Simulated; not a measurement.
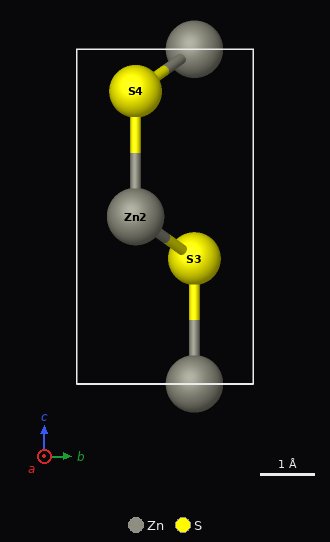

The structure as given in the input (ball-and-stick view of the cell of the calculation, along the a axis; atoms are numbered from 1 in the order of the input). An atom can appear more than once, as a periodic image. Near neighbours in the periodic cell (some may lie outside the picture): Zn has 4 S at 2.33 to 2.34 Å; S has 4 Zn at 2.33 to 2.34 Å.

## ZnS: single-point calculation

ZnS (4 atoms in the cell), computed with DFT, PBEsol, plane waves, PAW, no spin polarisation.

The structure was built on a prototype by a generator. The geometry comes from this level: r2SCAN. It belongs to a series of runs on one base structure; here: basis.ecutwfc = 200. Figures and captions count atoms from 1; the log counts them from 0 in places.

Input file
```yaml
crystal:
  lattice:
    - [3.8054508206, 0.0, 0.0]
    - [-1.9027254103, 3.2956170835, 0.0]
    - [0.0, 0.0, 6.2439930788]
  atoms:
    - { symbol: Zn, position: [0.3333333333, 0.6666666667, 0.0003381272] }
    - { symbol: Zn, position: [0.6666666667, 0.3333333333, 0.5003381272] }
    - { symbol: S, position: [0.3333333333, 0.6666666667, 0.3746618728] }
    - { symbol: S, position: [0.6666666667, 0.3333333333, 0.8746618728] }
kpoints:
  mp_grid: { grid: [6, 6, 4] }
hamiltonian:
  xc: pbesol
scf:
  occupations: { method: fixed }
  n_extra_bands: 5
output:
  forces: true
  stress: true
  eigenvalues: true
basis:
  ecutwfc: 200
```

Hardware: 4 threads of Arm Neoverse N1, 54 GiB of memory available, shared host.

Launched with:
```bash
dft run input.yaml --threads 4 --pin off --max-ram 3686MiB --backend cpu --events-out ev --progress --plain --runs-dir out
```

The program's output
```
Warning: basis.ecutwfc = 200 eV is below the records' recommended 420 eV, and the density's cutoff is lower with it unless basis.ecutrho_ratio is high enough to keep the records' density cutoff: compare with a run at a higher cutoff
scf.n_extra_bands = 5 over 18 filled bands (N_el = 36.0): the run solves 23 bands
Engine: dft, aarch64-unknown-linux-gnu
Pseudopotentials: kind: paw
Pseudopotential: Zn, paw, valence charge 12, recommended cutoff 420 eV (normal), Zn.paw
Pseudopotential: S, paw, valence charge 6, recommended cutoff 420 eV (normal), S.paw
Functional definition: PBEsol
  exchange = pbesol_x
  correlation = pbesol_c
Crystal: 4 atoms, lattice volume = 78.308 Å³
Basis set: ecut = 200 eV, 525 PW (Γ), exchange–correlation on 36×36×60 points (8 copies of the dense FFT grid, shifted against one another)
Bands: 23, of which v1, the nominal top of the filled ones, is band 18 counted from 1 (17 counted from 0)
Symmetry: 12 space group operations
Space group: P63mc (ITA 186), of the structure as read, at distance tolerance 4.3e-5 Å
k-points: 21 of 144 (time reversal used)
Non-local potential: Zn, projectors of the file, l = 0: 2, l = 1: 2, l = 2: 3, l = 3: 1
Non-local potential: S, projectors of the file, l = 0: 2, l = 1: 2, l = 2: 2
PAW form: soft (Blöchl's): semilocal exchange-correlation on the pseudo side does not see the compensation charge
PAW frozen core: Zn, regenerated for the run's functional, and the local potential with it (the file was generated under x = pbe(κ = 0.804, μ = 0.2195149727645171), c = pbe(β = 0.06672455060314922))
PAW frozen core: S, regenerated for the run's functional, and the local potential with it (the file was generated under x = pbe(κ = 0.804, μ = 0.2195149727645171), c = pbe(β = 0.06672455060314922))
PAW one-centre angular grid: Zn, 590 points (default); XC on 64 Gauss nodes
PAW one-centre angular grid: S, 110 points (default); XC on 64 Gauss nodes
Initial density: superposition of atomic densities (neutral atoms: chi_scale 0, normalization atom), corrected by the library's trained network
Initial wavefunctions: pseudopotential atomic-orbital guess
Functional: x = pbesol(κ = 0.804, μ = 0.12345679012345678), c = pbesol(β = 0.046)
SCF iter   1: F=—  HF=-8324.497427 eV  |F-HF|=—  |Δ(HF+E_count)|=         —  Δρ=6.65e-2  dr2=1.57e0  ethr=1.77e-3  ⟨swp⟩=4.2  Hψ=1906  notcnv=0  defer=48
preconditioner: auto → Resta (q_TF=auto, 2.397 Å⁻¹)  ε∞=6.4  [insulator: Δε(μ)=1.997 eV  Ē_g=10.865 eV  n_scr=22 (ndim 8)  ℏωp=25.2 eV  f_vac=0.058  ε∞_Penn≈6.4  vacuum switching on, ρ_ref=8.6e-3 e/Å³]
SCF iter   2: F=—  HF=-8321.363450 eV  |F-HF|=—  |Δ(HF+E_count)|=    3.13e0  Δρ=2.66e-2  dr2=4.15e-1  ethr=1.77e-3  ⟨swp⟩=3.0  Hψ=1245  notcnv=0  defer=47
SCF iter   3: F=—  HF=-8321.422482 eV  |F-HF|=—  |Δ(HF+E_count)|=   5.90e-2  Δρ=1.82e-2  dr2=1.89e-1  ethr=1.15e-3  ⟨swp⟩=1.1  Hψ=654  notcnv=0  defer=42
SCF iter   4: F=—  HF=-8321.374920 eV  |F-HF|=—  |Δ(HF+E_count)|=   4.76e-2  Δρ=2.06e-3  dr2=3.81e-3  ethr=5.26e-4  ⟨swp⟩=2.0  Hψ=695  notcnv=0  defer=61
SCF iter   5: F=—  HF=-8321.374692 eV  |F-HF|=—  |Δ(HF+E_count)|=   2.28e-4  Δρ=9.19e-4  dr2=3.23e-4  ethr=1.06e-5  ⟨swp⟩=2.0  Hψ=844  notcnv=0  defer=61
SCF iter   6: F=—  HF=-8321.374590 eV  |F-HF|=—  |Δ(HF+E_count)|=   1.02e-4  Δρ=1.30e-4  dr2=9.11e-6  ethr=8.96e-7  ⟨swp⟩=2.0  Hψ=752  notcnv=0  defer=46
SCF iter   7: F=—  HF=-8321.374005 eV  |F-HF|=—  |Δ(HF+E_count)|=   5.85e-4  Δρ=4.14e-5  dr2=1.05e-6  ethr=2.53e-8  ⟨swp⟩=2.0  Hψ=840  notcnv=0  defer=21
SCF iter   8: F=-8321.374005 eV  HF=-8321.374005 eV  |F-HF|=1.15e-8  |Δ(HF+E_count)|=   5.76e-8  Δρ=5.84e-6  dr2=2.63e-8  ethr=2.78e-10  ⟨swp⟩=8.0  Hψ=2648  notcnv=0
SCF 1 converged in 8 iterations: F = -8321.374005 eV  dr2 = 2.63e-8
  greatest PAW one-centre occupation: 0.992 electrons in one spin orbital (limit 2), on the Zn atom at site 0 (counted from 0), in its partial waves of l = 2
```

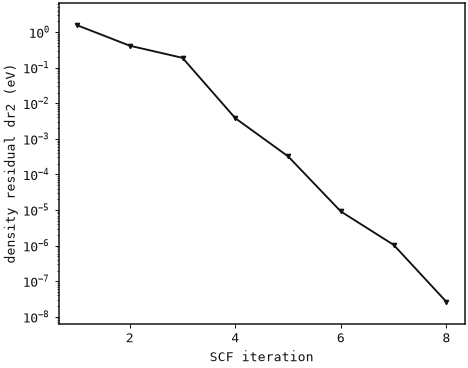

Convergence of the self-consistent field: density residual dr2 against the SCF iteration. The residual falls at every step.

```
SCF converged after 8 iterations
Free energy (F): -8321.374005 eV
Harris-Foulkes:  -8321.374005 eV  (|F-HF|=1.15e-8)
Internal energy: -8321.374005 eV  (E = F + TS)
E sigma→0 (E₀):  -8321.374005 eV
Fermi energy:    5.482122 eV
--- Per-component energies (eV) ---
  E_band       = -47.554288
  E_kinetic    = 495.017609
  E_local      = -4096.551677  (includes V_loc(G=0)·N_el)
  E_nonlocal   = 1349.460000
  E_hartree    = 1716.154476
  E_xc         = -464.237331
  E_vxc        = -280.607542  (∫ρ·V_xc dr)
  E_paw        = -4812.692103  (= ΣΔE_a)
  E_vpaw       = -947.132861  (= ΣTr[D̂ρ^β])
  E_aug_tail   = -0.038279  (compensation charges beyond the density's cutoff)
  E_ewald      = -2510.205308
  E_core_change = 1.718608  (= ΣΔE_core)
  E_smearing   = -0.000000  (= −TS)
  E_closure    = -0.000000  (closes the sum)
  Σ components = -8321.374005   (vs F -8321.374005, Δ=0.00e0)
--- Forces (eV/Å), atoms counted from 1 ---
  atom   1  Zn     0.00000000    -0.00000000    -0.00513390
  atom   2  Zn    -0.00000000     0.00000000    -0.00513390
  atom   3  S      0.00000000    -0.00000000     0.00511424
  atom   4  S      0.00000000     0.00000000     0.00511424
  max |Σ_I F_I| component: 3.93e-5 eV/Å
--- Stress (GPa, compression-positive) ---
       -1.638153       0.000000      -0.000000
        0.000000      -1.638153       0.000000
        0.000000       0.000000      -1.831661
  P = ⅓ Tr σ = -1.7027 GPa (-17.027 kbar)
--- Band table (eV; the first three rows and the last of 21) ---
  k-point 0: bands = ["-7.4261", "-6.5750", "-3.2757", "-3.2757", "-3.2506", "-3.2506", "-3.1745", "-3.0492", "-3.0492", "-2.8354", "-2.8354", "-2.6147", "0.3253", "4.6516", "4.6516", "5.4120", "5.4821", "5.4821", "7.8755", "8.7748", "12.0108", "12.0108", "12.2804"]
  k-point 1: bands = ["-7.2957", "-6.7012", "-3.2800", "-3.2800", "-3.2647", "-3.2230", "-3.2230", "-2.9348", "-2.9348", "-2.7824", "-2.7760", "-2.7760", "1.0175", "4.2748", "4.7666", "4.7666", "5.3550", "5.3550", "8.7769", "8.9357", "11.9418", "12.1110", "12.1110"]
  k-point 2: bands = ["-6.9994", "-6.9994", "-3.1637", "-3.1637", "-3.1637", "-3.1637", "-3.0004", "-3.0004", "-2.6912", "-2.6912", "-2.6912", "-2.6912", "2.5540", "2.5540", "5.0639", "5.0639", "5.0639", "5.0639", "9.2659", "9.2659", "12.4859", "12.4859", "12.4859"]
  k-point 20: bands = ["-6.3489", "-6.3489", "-3.1539", "-3.1539", "-3.0580", "-3.0580", "-2.9195", "-2.9195", "-2.8249", "-2.8249", "-2.4678", "-2.4678", "0.7866", "0.7866", "2.4889", "2.4889", "4.2505", "4.2505", "10.1514", "10.1514", "11.9821", "11.9821", "13.0865"]
```

Key numbers

| quantity | value |
| --- | --- |
| outcome | converged |
| space group (tolerance 0.01 Å) | P6₃mc (186) |
| electrons treated | 36 |
| free energy | −8321.3740 eV |
| Fermi energy | 5.482 eV |
| gap on the k-point mesh | 2.39 eV |
| pressure | −1.70 GPa |
| largest force (length of the vector) | 0.005 eV/Å |
| wall time | 1.1 s (CPU time 3.2 s) |
| peak memory | 0.29 GiB |

Settings chosen away from the usual ones: basis.ecutwfc = 200. The program warns: the cutoff is below the recommended one.
